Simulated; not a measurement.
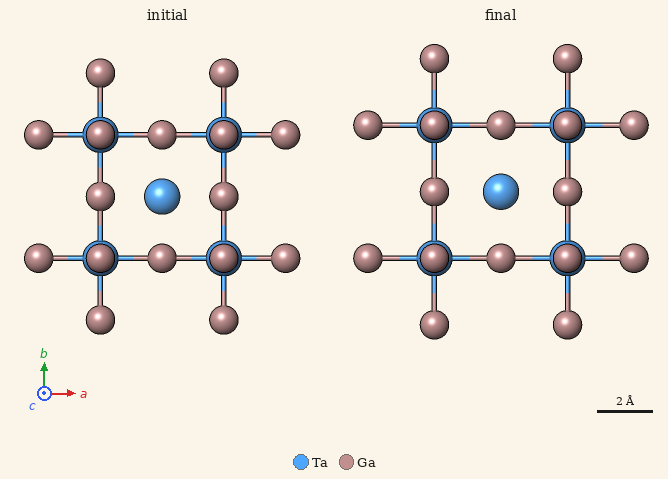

The structure of crystalline Ta2Ga3 (a generated structure, set up in Pm-3m) (coarse preliminary run) before (left) and after (right) a relaxation, at one scale.

Style: ball-and-stick. Shown: the cell of the calculation, along the c axis.

Theory: DFT PBE, scalar-relativistic, plane waves, PAW. Set-up: plane-wave cutoff 420 eV; k-point mesh 4 × 4 × 4; occupations gaussian; smearing width 0.1 eV; no spin polarisation; cell and atoms relaxed; force threshold 0.04 eV/Å; at most 70 steps.

> Summarise the run.

After 3 accepted moves (4 points after the start) the energy has fallen by 320 meV per atom. All forces vanish by symmetry, so only the cell relaxes. Pressure: 26.54 GPa at the start and 0.38 GPa at the end. The SCF was repeated once at an unchanged geometry on a basis and grid sized afresh for the cell, which shifted the energy by 2.9 meV per atom at most. No atom moves by more than 0.005 Å relative to the cell. Cell: a = b = c 4.498 → 4.850 Å (+7.8 %). Volume +25.3 %. Some distances before and after: Ga–Ta 2.249 → 2.425 Å. The space group stays Pm-3m (No. 221). Cost: 11 s on 1 thread of Arm Neoverse V2, with other jobs on the host, peak memory 0.38 GiB.
